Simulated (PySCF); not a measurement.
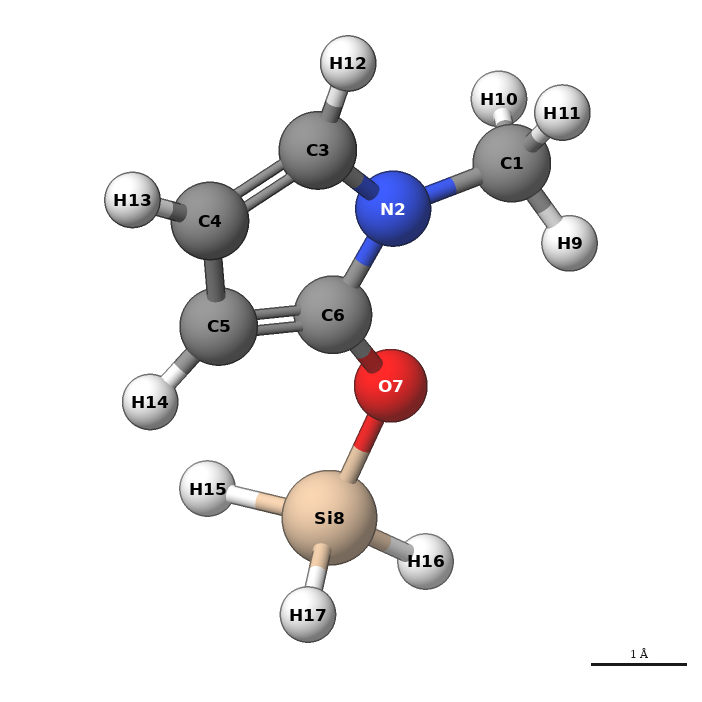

Atoms carry their numbers in the input. Computed geometry: PBE0-D3(BJ)/def2-SVP optimisation. No frequency run is at hand to confirm it as a minimum.

Estimate the angles N2–C1–H10, N2–C3–C4, N2–C3–H12, N2–C6–C5, C3–N2–C6, C3–C4–C5, C4–C3–H12, C5–C6–O7, C6–C5–H14, O7–Si8–H15, O7–Si8–H16, O7–Si8–H17.

```tsv
angle	degrees
N2–C1–H10	111.8
N2–C3–C4	108.3
N2–C3–H12	120.6
N2–C6–C5	109.4
C3–N2–C6	108.5
C3–C4–C5	107.7
C4–C3–H12	131.1
C5–C6–O7	132.5
C6–C5–H14	126.4
O7–Si8–H15	110.1
O7–Si8–H16	104.9
O7–Si8–H17	110.3
```

Timing: the PBE0-D3(BJ)/def2-SVP geometry optimisation behind this (17 atoms in its input) took 4.9 min of wall time on one thread (processor not recorded).
